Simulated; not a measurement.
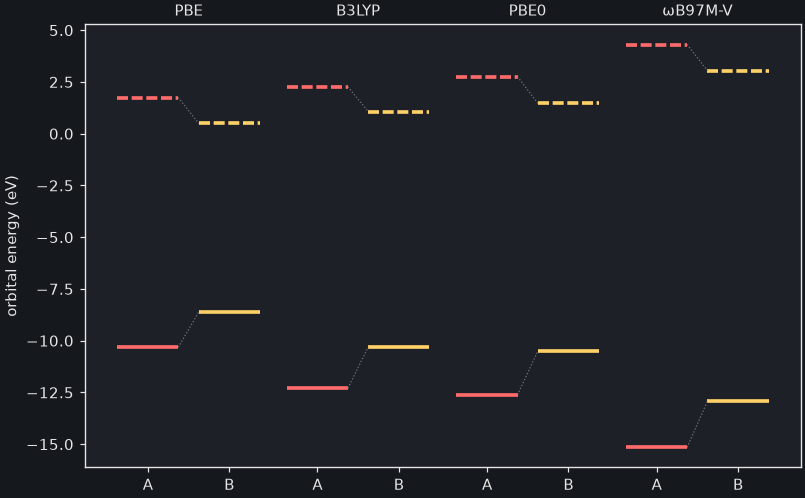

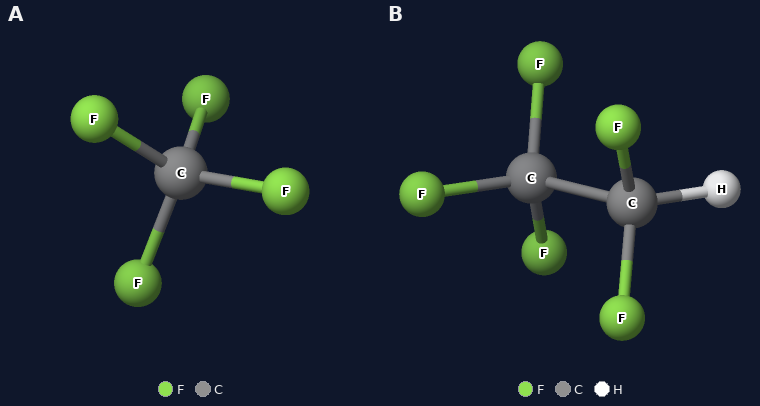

One change: A, CF₄ (SMILES FC(F)(F)F), becomes B, C₂HF₅ (SMILES FC(F)C(F)(F)F). F on C is replaced by CHF₂ (bound through C). HOMO (solid) and LUMO (dashed) computed in def2-TZVPP at PBE0-D4/def2-TZVP geometries, both minima by their frequencies, gas phase. Empty levels above zero depend strongly on the basis.

What does the change do to HOMO and LUMO?

PBE: the HOMO rises by 1.69 eV, the LUMO falls by 1.24 eV, and the separation goes from 12.06 to 9.13 eV. B3LYP: the HOMO rises by 1.99 eV, the LUMO falls by 1.20 eV, and the separation goes from 14.56 to 11.37 eV. PBE0: the HOMO rises by 2.12 eV, the LUMO falls by 1.29 eV, and the separation goes from 15.37 to 11.96 eV. ωB97M-V: the HOMO rises by 2.23 eV, the LUMO falls by 1.27 eV, and the separation goes from 19.46 to 15.96 eV.

Do the functionals agree on the effect?

They agree on the direction for both levels; the HOMO shift lies between 1.69 and 2.23 eV and the LUMO shift between −1.29 and −1.20 eV, while the separations themselves differ by up to 7.4 eV between functionals.
